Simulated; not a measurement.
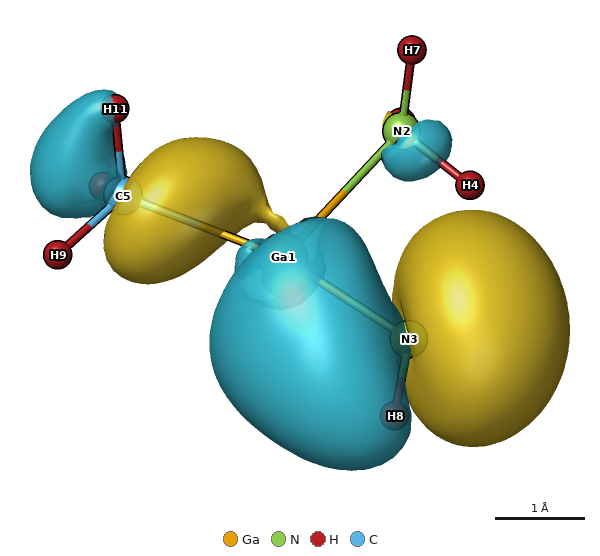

*CH7GaN2. The HOMO−1 at ±0.08 Å⁻³ᐟ² (yellow and cyan are the two phases), seen at a tilt.*

The product side of a reaction path; geometry: PBE0-D4/def2-TZVP.

Method: RKS PBE0-D4/def2-TZVPP.

Input

```
crystal:
  periodic: [false, false, false]
  atoms:
    - {symbol: Ga, position_ang: [-0.584297, 0.102326, -0.365217]}
    - {symbol: N, position_ang: [1.480470, -0.541032, -0.410450]}
    - {symbol: N, position_ang: [-0.631116, -0.243487, -2.072074]}
    - {symbol: H, position_ang: [1.355501, -0.714340, -1.414096]}
    - {symbol: C, position_ang: [-0.963076, 0.608258, 1.481652]}
    - {symbol: H, position_ang: [2.217374, 0.139147, -0.270303]}
    - {symbol: H, position_ang: [1.744484, -1.400950, 0.054472]}
    - {symbol: H, position_ang: [-1.518247, -0.069358, -2.537343]}
    - {symbol: H, position_ang: [-1.993837, 0.947847, 1.588448]}
    - {symbol: H, position_ang: [-0.298497, 1.415162, 1.797708]}
    - {symbol: H, position_ang: [-0.808759, -0.243572, 2.147405]}
basis:
  gaussian: {orbitals: def2-TZVPP}
hamiltonian: {xc: pbe0, dispersion: d4}
output: {orbitals: {seedname: orbitals}}
```

Run with:

```sh
dft run in.yaml --threads 4 --pin off --events-out ev --progress --plain --max-ram 9574MiB
```

Question: Where does this orbital lie, and at what energy?

Answer: Its weight (Hirshfeld) is mainly on N3 (about 65 %), Ga1 (about 15 %) and C5 (about 5 %); largely a lone pair of N3. Its energy is −6.10 eV.

Time and hardware: a run of the PBE0-D4/def2-TZVPP calculation behind this (11 atoms in its input) needed 2.5 s (wall time) on 4 threads of Arm Neoverse V2. The host was shared with other jobs. The program was a development build.
